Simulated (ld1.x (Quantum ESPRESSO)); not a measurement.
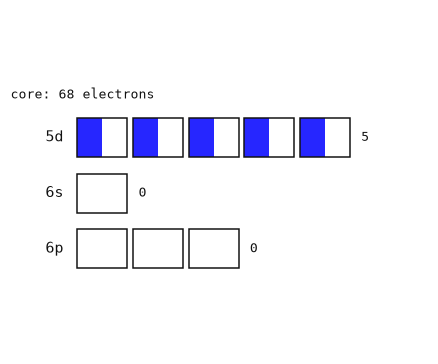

Figure 1. The valence shells of the reference configuration: a box for each of the 2l + 1 orbitals, shaded by the share of the shell that is filled, with the electron count at the right.

**Pseudopotential generation for Os (part 1 of 2)**

Osmium (Os, Z = 76), core [Xe] 4f14, reference valence 5d5 6s0 6p0 (an ion of charge +3), valence charge 8. Computed at this level: TM potential, PBE, scalar-relativistic, made with ld1.x (Quantum ESPRESSO) 7.5.

**Input file**
```
 &input
   title='Os', zed=76., rel=1, dft='PBE', iswitch=3,
   config='[Xe] 4f14 5d5 6s0 6p0',
   nld=3, rlderiv=4.05, eminld=-5.0, emaxld=5.0, deld=0.02
 /
 &inputp
   pseudotype=2, tm=.true., lloc=0,
   nlcc=.true., rcore=1.00,
   file_pseudopw='Os.UPF', file_wfcaegen='ae.wfc', file_wfcncgen='nc.wfc', file_beta='beta', file_chi='chi'
 /
3
6P  2  1   0.00   0.00  3.74  3.74  0.0
5D  3  2   5.00   0.00  1.45  1.45  0.0
6S  1  0   0.00   0.00  1.90  1.90  0.0
 &test
   configts(1)='5d5 6s0 6p0'
 /
```

**Input of the test run**
```
 &input
   title='Os', zed=76., rel=1, dft='PBE', iswitch=2,
   config='[Xe] 4f14 5d5 6s0 6p0'
 /
 &test
   file_pseudo='Os.UPF', nconf=8,
   configts(1)='5d5 6s0 6p0',
   configts(2)='5d6 6s2 6p0',
   configts(3)='5d6 6s1 6p0',
   configts(4)='5d6 6s0 6p0',
   configts(5)='5d6 6s0 6p2',
   configts(6)='5d6 6s1 6p1',
   configts(7)='5d6 6s0 6p1',
   configts(8)='5d6 6s1.5 6p0'
 /
```

Command:
```bash
ld1.x < Os.in > Os.out
```

**Log**
```
     Program LD1 v.7.5
     --------------------------- All-electron run ----------------------------

     Os
     scalar relativistic calculation

     atomic number is 76.00
     dft =PBE   lsd =0 sic =0 latt =0  beta=0.20 tr2=1.0E-14
     Exchange-correlation= PBE
                           (   1   4   3   4   0   0   0)
     mesh =1275 r(mesh) =  98.91557 a.u. xmin = -7.00 dx = 0.01250
     1 Ry =  13.60569312 eV, c = 137.03599908

     n l     nl                  e(Ry)          e(Ha)          e(eV)
     1 0     1S 1( 2.00)     -5432.4306     -2716.2153    -73911.9843
     2 0     2S 1( 2.00)      -947.9764      -473.9882    -12897.8758
     2 1     2P 1( 6.00)      -825.6379      -412.8190    -11233.3762
     3 0     3S 1( 2.00)      -222.3520      -111.1760     -3025.2532
     3 1     3P 1( 6.00)      -186.4372       -93.2186     -2536.6078
     4 0     4S 1( 2.00)       -48.7170       -24.3585      -662.8279
     4 1     4P 1( 6.00)       -36.9396       -18.4698      -502.5892
     3 2     3D 1(10.00)      -146.3511       -73.1755     -1991.2080
     5 0     5S 1( 2.00)        -8.9837        -4.4918      -122.2292
     5 1     5P 1( 6.00)        -5.9740        -2.9870       -81.2802
     4 2     4D 1(10.00)       -22.3262       -11.1631      -303.7636
     4 3     4F 1(14.00)        -6.0895        -3.0447       -82.8513
     5 2     5D 1( 5.00)        -2.5713        -1.2856       -34.9842
     6 0     6S 1( 0.00)        -2.2371        -1.1185       -30.4368
     6 1     6P 1( 0.00)        -1.6221        -0.8111       -22.0702

     final scf error:  7.9E-15 reached in  34 iterations

     Etot =  -34503.648948 Ry,  -17251.824474 Ha, -469446.059215 eV

     Ekin =   38252.739528 Ry,   19126.369764 Ha,  520455.035128 eV
     Encl =  -85357.863518 Ry,  -42678.931759 Ha,-1161352.896661 eV
     Eh   =   13276.032183 Ry,    6638.016092 Ha,  180629.619778 eV
     Exc  =    -674.557141 Ry,    -337.278571 Ha,   -9177.817459 eV

     normalization and overlap integrals

     s(1S/1S) =  1.000000  <r> =   0.0177  <r2> =    0.0004  r(max) =   0.0110
     s(2S/2S) =  1.000000  <r> =   0.0749  <r2> =    0.0066  r(max) =   0.0636
     s(2P/2P) =  1.000000  <r> =   0.0673  <r2> =    0.0055  r(max) =   0.0520
     s(3S/3S) =  1.000000  <r> =   0.1939  <r2> =    0.0430  r(max) =   0.1794
     s(3P/3P) =  1.000000  <r> =   0.1945  <r2> =    0.0439  r(max) =   0.1772
     s(4S/4S) =  1.000000  <r> =   0.4318  <r2> =    0.2104  r(max) =   0.4042
     s(4P/4P) =  1.000000  <r> =   0.4594  <r2> =    0.2400  r(max) =   0.4250
     s(3D/3D) =  1.000000  <r> =   0.1762  <r2> =    0.0364  r(max) =   0.1450
     s(5S/5S) =  1.000000  <r> =   1.0034  <r2> =    1.1294  r(max) =   0.9110
     s(5P/5P) =  1.000000  <r> =   1.1595  <r2> =    1.5183  r(max) =   1.0323
     s(4D/4D) =  1.000000  <r> =   0.4890  <r2> =    0.2767  r(max) =   0.4357
     s(4F/4F) =  1.000000  <r> =   0.5559  <r2> =    0.3809  r(max) =   0.4042
     s(5D/5D) =  1.000000  <r> =   1.6081  <r2> =    2.9922  r(max) =   1.3255
     s(6S/6S) =  1.000000  <r> =   2.4609  <r2> =    6.7557  r(max) =   2.2407
     s(6P/6P) =  1.000000  <r> =   2.9871  <r2> =    9.9531  r(max) =   2.7027

     ------------------------ End of All-electron run ------------------------

     --------------------- Generating NC pseudopotential ---------------------

      Generating local pot.: lloc=0, matching radius rcloc =   1.9000

      Computing core charge for nlcc:

       r > 1.01 : true rho core
       r < 1.01 : rho core = a sin(br)/r    a=  22.85  b=   2.42

      Integrated core pseudo-charge :  15.60

      Wfc   6P  rcut= 3.741  Using Troullier-Martins method

      Wfc   5D  rcut= 1.447  Using Troullier-Martins method

     ------------------- End of pseudopotential generation -------------------

     --------------------------- All-electron run ----------------------------

     Os
     scalar relativistic calculation

     atomic number is 76.00
     dft =PBE   lsd =0 sic =0 latt =0  beta=0.20 tr2=1.0E-14
     Exchange-correlation= PBE
                           (   1   4   3   4   0   0   0)
     mesh =1275 r(mesh) =  98.91557 a.u. xmin = -7.00 dx = 0.01250
     1 Ry =  13.60569312 eV, c = 137.03599908

     n l     nl                  e(Ry)          e(Ha)          e(eV)
     1 0     1S 1( 2.00)     -5432.4306     -2716.2153    -73911.9843
     2 0     2S 1( 2.00)      -947.9764      -473.9882    -12897.8758
     2 1     2P 1( 6.00)      -825.6379      -412.8190    -11233.3762
     3 0     3S 1( 2.00)      -222.3520      -111.1760     -3025.2532
     3 1     3P 1( 6.00)      -186.4372       -93.2186     -2536.6078
     4 0     4S 1( 2.00)       -48.7170       -24.3585      -662.8279
     4 1     4P 1( 6.00)       -36.9396       -18.4698      -502.5892
     3 2     3D 1(10.00)      -146.3511       -73.1755     -1991.2080
     5 0     5S 1( 2.00)        -8.9837        -4.4918      -122.2292
     5 1     5P 1( 6.00)        -5.9740        -2.9870       -81.2802
     4 2     4D 1(10.00)       -22.3262       -11.1631      -303.7636
     4 3     4F 1(14.00)        -6.0895        -3.0447       -82.8513
     5 2     5D 1( 5.00)        -2.5713        -1.2856       -34.9842
     6 0     6S 1( 0.00)        -2.2371        -1.1185       -30.4368
     6 1     6P 1( 0.00)        -1.6221        -0.8111       -22.0702

     final scf error:  7.9E-15 reached in  34 iterations

     Etot =  -34503.648948 Ry,  -17251.824474 Ha, -469446.059215 eV

     Ekin =   38252.739528 Ry,   19126.369764 Ha,  520455.035128 eV
     Encl =  -85357.863518 Ry,  -42678.931759 Ha,-1161352.896661 eV
     Eh   =   13276.032183 Ry,    6638.016092 Ha,  180629.619778 eV
     Exc  =    -674.557141 Ry,    -337.278571 Ha,   -9177.817459 eV

     normalization and overlap integrals

     s(1S/1S) =  1.000000  <r> =   0.0177  <r2> =    0.0004  r(max) =   0.0110
     s(2S/2S) =  1.000000  <r> =   0.0749  <r2> =    0.0066  r(max) =   0.0636
     s(2P/2P) =  1.000000  <r> =   0.0673  <r2> =    0.0055  r(max) =   0.0520
     s(3S/3S) =  1.000000  <r> =   0.1939  <r2> =    0.0430  r(max) =   0.1794
     s(3P/3P) =  1.000000  <r> =   0.1945  <r2> =    0.0439  r(max) =   0.1772
     s(4S/4S) =  1.000000  <r> =   0.4318  <r2> =    0.2104  r(max) =   0.4042
     s(4P/4P) =  1.000000  <r> =   0.4594  <r2> =    0.2400  r(max) =   0.4250
     s(3D/3D) =  1.000000  <r> =   0.1762  <r2> =    0.0364  r(max) =   0.1450
     s(5S/5S) =  1.000000  <r> =   1.0034  <r2> =    1.1294  r(max) =   0.9110
     s(5P/5P) =  1.000000  <r> =   1.1595  <r2> =    1.5183  r(max) =   1.0323
     s(4D/4D) =  1.000000  <r> =   0.4890  <r2> =    0.2767  r(max) =   0.4357
     s(4F/4F) =  1.000000  <r> =   0.5559  <r2> =    0.3809  r(max) =   0.4042
     s(5D/5D) =  1.000000  <r> =   1.6081  <r2> =    2.9922  r(max) =   1.3255
     s(6S/6S) =  1.000000  <r> =   2.4609  <r2> =    6.7557  r(max) =   2.2407
     s(6P/6P) =  1.000000  <r> =   2.9871  <r2> =    9.9531  r(max) =   2.7027

     ------------------------ End of All-electron run ------------------------

     Computing logarithmic derivative in   4.05737
     Computing logarithmic derivative in   4.05737
     Computing the partial wave expansion
       no projector for channel:   0
     R is outside the sphere for l=    1 j= 0.00
     R is outside the sphere for l=    2 j= 0.00

     ---------------------- Testing the pseudopotential ----------------------

     Os
     scalar relativistic calculation

     atomic number is 76.00   valence charge is  8.00
     dft =PBE   lsd =0 sic =0 latt =0  beta=0.20 tr2=1.0E-14
     mesh =1275 r(mesh) =  98.91557 xmin = -7.00 dx = 0.01250

     n l     nl             e AE (Ry)        e PS (Ry)    De AE-PS (Ry)
     3 2     5D   1( 5.00)       -2.57129       -2.57129       -0.00001
     1 0     6S   1( 0.00)       -2.23706       -2.23706       -0.00000
     2 1     6P   1( 0.00)       -1.62213       -1.62213        0.00000

     eps = 2.1E-16  iter =  4

     Etot =  -34503.648948 Ry,  -17251.824474 Ha, -469446.059215 eV
     Etotps =   -54.924192 Ry,     -27.462096 Ha,    -747.281699 eV

     Ekin =      22.876919 Ry,      11.438460 Ha,     311.256342 eV
     Encl =     -28.646287 Ry,     -14.323143 Ha,    -389.752588 eV
     Ehrt =      13.994656 Ry,       6.997328 Ha,     190.406994 eV
     Ecxc =     -35.408883 Ry,     -17.704442 Ha,    -481.762400 eV
     (Ecc =     -28.557155 Ry,     -14.278577 Ha,    -388.539886 eV)
     Epseu=     -27.740597 Ry,     -13.870298 Ha,    -377.430047 eV

     ---------------------- End of pseudopotential test ----------------------
```

**Output of the test run (extracts)**
```
     ---------------------- Testing the pseudopotential ----------------------

     Os
     scalar relativistic calculation

     atomic number is 76.00   valence charge is  8.00
     dft =PBE   lsd =0 sic =0 latt =0  beta=0.20 tr2=1.0E-14
     mesh =1275 r(mesh) =  98.91557 xmin = -7.00 dx = 0.01250

     n l     nl             e AE (Ry)        e PS (Ry)    De AE-PS (Ry)
     3 2     5D   1( 5.00)       -2.57129       -2.57129       -0.00001
     1 0     6S   1( 0.00)       -2.23706       -2.23706       -0.00000
     2 1     6P   1( 0.00)       -1.62213       -1.62213        0.00000

     eps = 2.0E-16  iter =  4

     Etot =  -34503.648948 Ry,  -17251.824474 Ha, -469446.059215 eV
     Etotps =   -54.924192 Ry,     -27.462096 Ha,    -747.281699 eV

     Ekin =      22.876919 Ry,      11.438460 Ha,     311.256342 eV
     Encl =     -28.646287 Ry,     -14.323143 Ha,    -389.752588 eV
     Ehrt =      13.994656 Ry,       6.997328 Ha,     190.406994 eV
     Ecxc =     -35.408883 Ry,     -17.704442 Ha,    -481.762400 eV
     (Ecc =     -28.557155 Ry,     -14.278577 Ha,    -388.539886 eV)
     Epseu=     -27.740597 Ry,     -13.870298 Ha,    -377.430047 eV

     ---------------------- End of pseudopotential test ----------------------

     ---------------------- Testing the pseudopotential ----------------------

     Os
     scalar relativistic calculation

     atomic number is 76.00   valence charge is  8.00
     dft =PBE   lsd =0 sic =0 latt =0  beta=0.20 tr2=1.0E-14
     mesh =1275 r(mesh) =  98.91557 xmin = -7.00 dx = 0.01250

     n l     nl             e AE (Ry)        e PS (Ry)    De AE-PS (Ry)
     3 2     5D   1( 6.00)       -0.45972       -0.45274       -0.00699  !
     1 0     6S   1( 2.00)       -0.45176       -0.45480        0.00304
     2 1     6P   1( 0.00)       -0.09329       -0.09601        0.00272

     eps = 4.4E-15  iter = 14

     Etot =  -34507.716204 Ry,  -17253.858102 Ha, -469501.397053 eV
     Etotps =   -58.987465 Ry,     -29.493732 Ha,    -802.565346 eV
     dEtot_ae =      -4.067256 Ry
     dEtot_ps =      -4.063273 Ry,   Delta E=      -0.003983 Ry

     Ekin =      24.204032 Ry,      12.102016 Ha,     329.312630 eV
     Encl =     -45.638942 Ry,     -22.819471 Ha,    -620.949440 eV
     Ehrt =      27.745739 Ry,      13.872869 Ha,     377.500005 eV
     Ecxc =     -37.191242 Ry,     -18.595621 Ha,    -506.012625 eV
     (Ecc =     -28.557155 Ry,     -14.278577 Ha,    -388.539886 eV)
     Epseu=     -28.107051 Ry,     -14.053526 Ha,    -382.415916 eV

     ---------------------- End of pseudopotential test ----------------------

     ---------------------- Testing the pseudopotential ----------------------

     Os
     scalar relativistic calculation

     atomic number is 76.00   valence charge is  8.00
     dft =PBE   lsd =0 sic =0 latt =0  beta=0.20 tr2=1.0E-14
     mesh =1275 r(mesh) =  98.91557 xmin = -7.00 dx = 0.01250

     n l     nl             e AE (Ry)        e PS (Ry)    De AE-PS (Ry)
     3 2     5D   1( 6.00)       -1.03916       -1.02791       -0.01125  !
     1 0     6S   1( 1.00)       -0.96585       -0.96813        0.00228
     2 1     6P   1( 0.00)       -0.52175       -0.52501        0.00326

     eps = 4.0E-15  iter = 16

     Etot =  -34507.012330 Ry,  -17253.506165 Ha, -469491.820349 eV
     Etotps =   -58.280553 Ry,     -29.140277 Ha,    -792.947325 eV
     dEtot_ae =      -3.363381 Ry
     dEtot_ps =      -3.356362 Ry,   Delta E=      -0.007020 Ry

     Ekin =      24.760719 Ry,      12.380360 Ha,     336.886749 eV
     Encl =     -40.434988 Ry,     -20.217494 Ha,    -550.146034 eV
     Ehrt =      23.382539 Ry,      11.691270 Ha,     318.135656 eV
     Ecxc =     -36.815133 Ry,     -18.407567 Ha,    -500.895406 eV
     (Ecc =     -28.557155 Ry,     -14.278577 Ha,    -388.539886 eV)
     Epseu=     -29.173691 Ry,     -14.586846 Ha,    -396.928290 eV

     ---------------------- End of pseudopotential test ----------------------

     ---------------------- Testing the pseudopotential ----------------------

     Os
     scalar relativistic calculation

     atomic number is 76.00   valence charge is  8.00
     dft =PBE   lsd =0 sic =0 latt =0  beta=0.20 tr2=1.0E-14
     mesh =1275 r(mesh) =  98.91557 xmin = -7.00 dx = 0.01250

     n l     nl             e AE (Ry)        e PS (Ry)    De AE-PS (Ry)
     3 2     5D   1( 6.00)       -1.68483       -1.66885       -0.01598  !
     1 0     6S   1( 0.00)       -1.52855       -1.52896        0.00041
     2 1     6P   1( 0.00)       -1.01023       -1.01308        0.00286

     eps = 3.5E-15  iter =  7

     Etot =  -34505.769134 Ry,  -17252.884567 Ha, -469474.905810 eV
     Etotps =   -57.035544 Ry,     -28.517772 Ha,    -776.008109 eV
     dEtot_ae =      -2.120186 Ry
     dEtot_ps =      -2.111352 Ry,   Delta E=      -0.008833 Ry

     Ekin =      25.307008 Ry,      12.653504 Ha,     344.319385 eV
     Encl =     -34.647656 Ry,     -17.323828 Ha,    -471.405379 eV
     Ehrt =      19.113603 Ry,       9.556801 Ha,     260.053812 eV
     Ecxc =     -36.402434 Ry,     -18.201217 Ha,    -495.280347 eV
     (Ecc =     -28.557155 Ry,     -14.278577 Ha,    -388.539886 eV)
     Epseu=     -30.406064 Ry,     -15.203032 Ha,    -413.695579 eV

     ---------------------- End of pseudopotential test ----------------------
```

(Continued in part 2.) Outcome of the run: generated.

Timing: the run behind this took 1.9 s (wall time) on one thread (processor not recorded).
